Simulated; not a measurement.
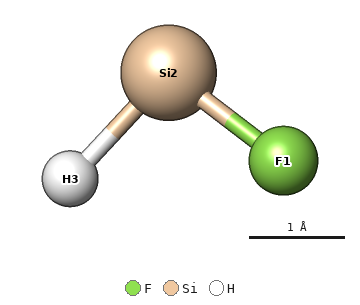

Fig. 1: The input geometry (ball-and-stick view, seen at a tilt; atoms are numbered from 1 in the order of the input). Bond lengths as drawn: F–Si 1.64 Å and H–Si 1.53 Å.

**Geometry relaxation, with input and output: SiHF (charge +1)**

System: SiHF, charge +1, multiplicity 2.
Method: HF/3-21G, UHF.

The geometry was optimised with HF/3-21G. Figures and captions count atoms from 1; the log counts them from 0 in places.

Input file
```yaml
crystal:
  periodic: [false, false, false]
  atoms:
    - {symbol: F, position_ang: [-1.112224, 0.030365, -0.613859]}
    - {symbol: Si, position_ang: [0.194500, 0.620888, 0.177126]}
    - {symbol: H, position_ang: [0.906724, -0.716052, 0.423534]}
basis:
  gaussian: {orbitals: 3-21G.json}
relax: {}
hamiltonian: {xc: hf}
total_charge: 1
magnetization: {spin_polarized: true, initial_magnetization: 1}
```

Machine: 1 thread of Arm Neoverse V1, 112 GiB of memory available, shared host.

Command:
```bash
dft run input.yaml --threads 1 --pin off --max-ram 3480MiB --events-out events.jsonl --progress --plain --runs-dir runs
```

Log
```
The last accepted step is kept in runs//last_step.txt (removed where the run ends without a failure and the disk answers)
Functional definition: HF
  name "HF"
  exchange = exact_x
  correlation = 0
276 factors; integrals over basis functions are off by at most 2.9e-4 eV
mean field evaluation 1: about -10512.1350 eV, gradient 4.5e1 eV
mean field evaluation 2: about -10512.1371 eV, gradient 4.5e1 eV
mean field evaluation 4: about -10518.5974 eV, gradient 2.6e0 eV
mean field evaluation 8: about -10518.6887 eV, gradient 4.2e-2 eV
mean field evaluation 16: about -10515.0643 eV, gradient 6.0e0 eV
mean field evaluation 32: about -10512.8130 eV, gradient 1.5e0 eV
mean field -10518.68919419 eV, -386.5546980630 hartree, gradient 1.4e-5 eV, S^2 0.770027; 1 other end points of the search recorded, 0 dependent functions left out
the calculation of the forces begins
reference -10518.68919419 eV, -386.5546980630 hartree; 12, 11 occupied and 12, 13 virtual orbitals, 276 factors
relax step   1: F+E_penalty+E_count = -10518.68919419 eV  Δ(F+E_penalty+E_count) = +0.000e0 eV  max|allowed force component| = 2.032e0 eV/Å  Δτ_max = 0.0000 Å  (92 SCF iters, accepted)
these checks for a lower state are left out or cut short: starts, cluster_reference, orbital_swaps, neighbouring_geometries, increment
276 factors; integrals over basis functions are off by at most 2.9e-4 eV
mean field evaluation 64: about -10518.8961 eV, gradient 2.9e-1 eV
mean field -10518.90128072 eV, -386.5624920990 hartree, gradient 8.5e-5 eV, S^2 0.766101; 0 other end points of the search recorded, 0 dependent functions left out
the calculation of the forces begins
reference -10518.90128072 eV, -386.5624920990 hartree; 12, 11 occupied and 12, 13 virtual orbitals, 276 factors
relax step   2: F+E_penalty+E_count = -10518.90128072 eV  Δ(F+E_penalty+E_count) = -2.121e-1 eV  max|allowed force component| = 1.573e0 eV/Å  Δτ_max = 0.1709 Å  (33 SCF iters, accepted)
these checks for a lower state are left out or cut short: starts, cluster_reference, orbital_swaps, neighbouring_geometries, increment
276 factors; integrals over basis functions are off by at most 2.9e-4 eV
mean field -10518.93937209 eV, -386.5638919312 hartree, gradient 8.6e-5 eV, S^2 0.764051; 0 other end points of the search recorded, 0 dependent functions left out
the calculation of the forces begins
reference -10518.93937209 eV, -386.5638919312 hartree; 12, 11 occupied and 12, 13 virtual orbitals, 276 factors
relax step   3: F+E_penalty+E_count = -10518.93937209 eV  Δ(F+E_penalty+E_count) = -3.809e-2 eV  max|allowed force component| = 9.825e-1 eV/Å  Δτ_max = 0.0209 Å  (28 SCF iters, accepted)
these checks for a lower state are left out or cut short: starts, cluster_reference, orbital_swaps, neighbouring_geometries, increment
276 factors; integrals over basis functions are off by at most 3.0e-4 eV
mean field -10518.95905909 eV, -386.5646154152 hartree, gradient 8.8e-5 eV, S^2 0.761926; 0 other end points of the search recorded, 0 dependent functions left out
the calculation of the forces begins
reference -10518.95905909 eV, -386.5646154152 hartree; 12, 11 occupied and 12, 13 virtual orbitals, 276 factors
relax step   4: F+E_penalty+E_count = -10518.95905909 eV  Δ(F+E_penalty+E_count) = -1.969e-2 eV  max|allowed force component| = 7.652e-2 eV/Å  Δτ_max = 0.0228 Å  (27 SCF iters, accepted)
these checks for a lower state are left out or cut short: starts, cluster_reference, orbital_swaps, neighbouring_geometries, increment
276 factors; integrals over basis functions are off by at most 3.0e-4 eV
mean field -10518.95925782 eV, -386.5646227181 hartree, gradient 8.7e-5 eV, S^2 0.762232; 0 other end points of the search recorded, 0 dependent functions left out
the calculation of the forces begins
reference -10518.95925782 eV, -386.5646227181 hartree; 12, 11 occupied and 12, 13 virtual orbitals, 276 factors
relax step   5: F+E_penalty+E_count = -10518.95925782 eV  Δ(F+E_penalty+E_count) = -1.987e-4 eV  max|allowed force component| = 1.186e-2 eV/Å  Δτ_max = 0.0029 Å  (30 SCF iters, accepted)
these checks for a lower state are left out or cut short: starts, cluster_reference, orbital_swaps, neighbouring_geometries, increment
276 factors; integrals over basis functions are off by at most 3.0e-4 eV
mean field -10518.95926062 eV, -386.5646228213 hartree, gradient 4.3e-5 eV, S^2 0.762187; 0 other end points of the search recorded, 0 dependent functions left out
the calculation of the forces begins
reference -10518.95926062 eV, -386.5646228213 hartree; 12, 11 occupied and 12, 13 virtual orbitals, 276 factors
relax step   6: F+E_penalty+E_count = -10518.95926062 eV  Δ(F+E_penalty+E_count) = -2.808e-6 eV  max|allowed force component| = 5.891e-3 eV/Å  Δτ_max = 0.0013 Å  (20 SCF iters, accepted)
276 factors; integrals over basis functions are off by at most 3.0e-4 eV
mean field evaluation 96: about -10512.7155 eV, gradient 4.4e1 eV
mean field evaluation 128: about -10514.0026 eV, gradient 1.1e1 eV
```

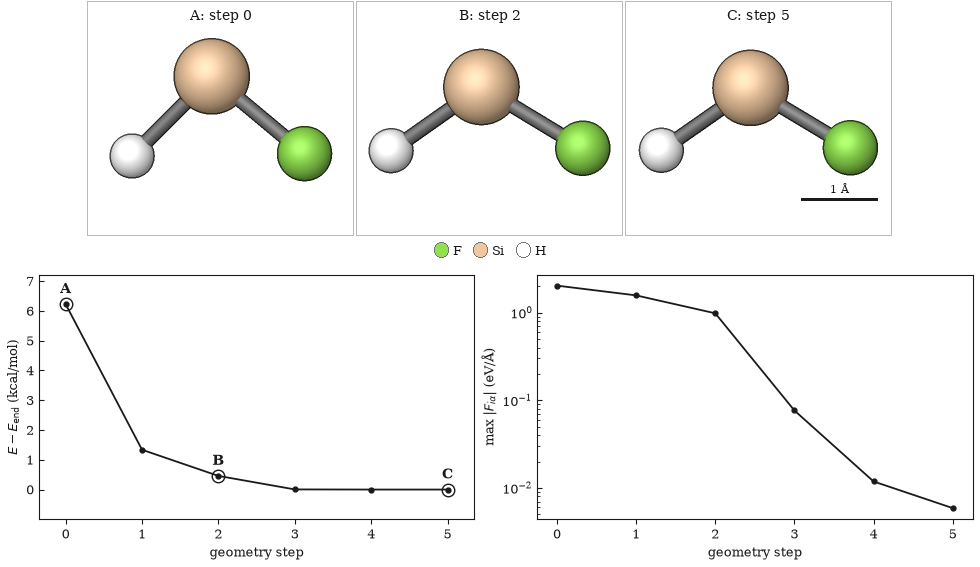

Fig. 2: Frames of the relaxation (ball-and-stick view, seen at a tilt) above the curves, on which the letters mark them (the first geometry is step 0 here and step 1 in the log).

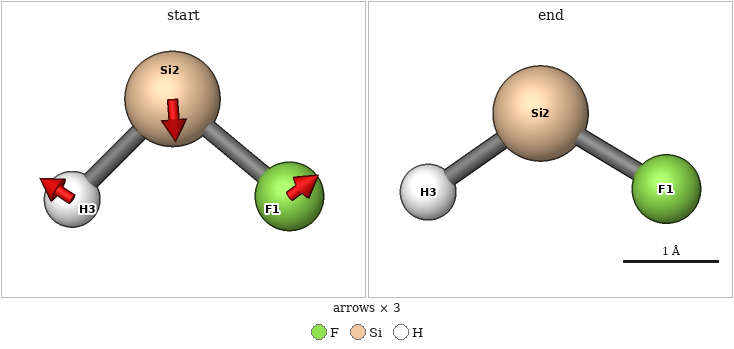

Fig. 3: Before (left) and after (right) the relaxation, at one scale (ball-and-stick view, seen at a tilt). The red arrows give the displacements, magnified 3 times. The energy falls by 6.23 kcal/mol in 5 geometry steps. The largest force component goes from 2 to 0.0059 eV/Å. The largest move after the best rigid fit is that of Si2, 0.15 Å. By element the largest moves are Si 0.15 Å, H 0.14 Å, F 0.13 Å. Distances before and after: F1–Si2 1.638 → 1.589 Å, Si2–H3 1.535 → 1.494 Å. Among the angles that change: F1–Si2–H3 97.7° → 116.3°. (Atoms are counted from 1 in the order of the input.)

```
mean field -10518.95926062 eV, -386.5646228213 hartree, gradient 4.3e-5 eV, S^2 0.762187; 3 other end points of the search recorded, 0 dependent functions left out
the calculation of the forces begins
reference -10518.95926062 eV, -386.5646228213 hartree; 12, 11 occupied and 12, 13 virtual orbitals, 276 factors
Total energy: -10518.95926062 eV, -386.5646228213 hartree
Atom 0 at    -1.188460     0.139492    -0.644018 Å, force     0.000556    -0.003301    -0.000059 eV/Å
Atom 1 at     0.153056     0.478360     0.138254 Å, force     0.001469     0.005891     0.001471 eV/Å
Atom 2 at     1.024404    -0.682651     0.492566 Å, force    -0.002025    -0.002590    -0.001412 eV/Å
Dipole moment:     0.818518     0.196187     0.476121 e Å
```

Trajectory as extended XYZ (Å, eV, eV/Å), 6 frames, from step=1 to step=6
```
3
Properties=species:S:1:pos:R:3:forces:R:3 step=1 energy=-10518.68919
F    -1.1122    0.0304   -0.6139    1.1339   1.3906   0.7842
Si    0.1945    0.6209    0.1771   -1.6505  -2.0321  -1.1423
H     0.9067   -0.7161    0.4235    0.5166   0.6415   0.3582
3
Properties=species:S:1:pos:R:3:forces:R:3 step=2 energy=-10518.90128
F    -1.2225    0.1440   -0.6624    1.5728   0.3743   0.9146
Si    0.1565    0.4933    0.1418   -1.1911  -0.8450  -0.7551
H     1.0550   -0.7021    0.5074   -0.3817   0.4707  -0.1594
3
Properties=species:S:1:pos:R:3:forces:R:3 step=3 energy=-10518.93937
F    -1.2060    0.1395   -0.6537    0.9825   0.2545   0.5736
Si    0.1570    0.4889    0.1416   -0.7893  -0.5179  -0.4957
H     1.0380   -0.6932    0.4990   -0.1932   0.2634  -0.0779
3
Properties=species:S:1:pos:R:3:forces:R:3 step=4 energy=-10518.95906
F    -1.1860    0.1384   -0.6428   -0.0765  -0.0155  -0.0442
Si    0.1536    0.4781    0.1385    0.0379   0.0611   0.0278
H     1.0214   -0.6813    0.4911    0.0386  -0.0456   0.0163
3
Properties=species:S:1:pos:R:3:forces:R:3 step=5 energy=-10518.95926
F    -1.1878    0.1386   -0.6438    0.0019   0.0046   0.0016
Si    0.1533    0.4796    0.1385   -0.0011  -0.0119  -0.0020
H     1.0235   -0.6831    0.4920   -0.0008   0.0073   0.0004
3
Properties=species:S:1:pos:R:3:forces:R:3 step=6 energy=-10518.95926
F    -1.1885    0.1395   -0.6440    0.0006  -0.0033  -0.0001
Si    0.1531    0.4784    0.1383    0.0015   0.0059   0.0015
H     1.0244   -0.6827    0.4926   -0.0020  -0.0026  -0.0014
```

Key numbers

| quantity | value |
| --- | --- |
| outcome | converged |
| total energy | −386.564623 hartree |
| basis functions | 24 |
| largest force | 0.006 eV/Å |
| ⟨S²⟩ | 0.762 |
| SCF solution under orbital rotations | stable |
| wall time | 1.6 s |
| peak memory | 0.086 GiB |
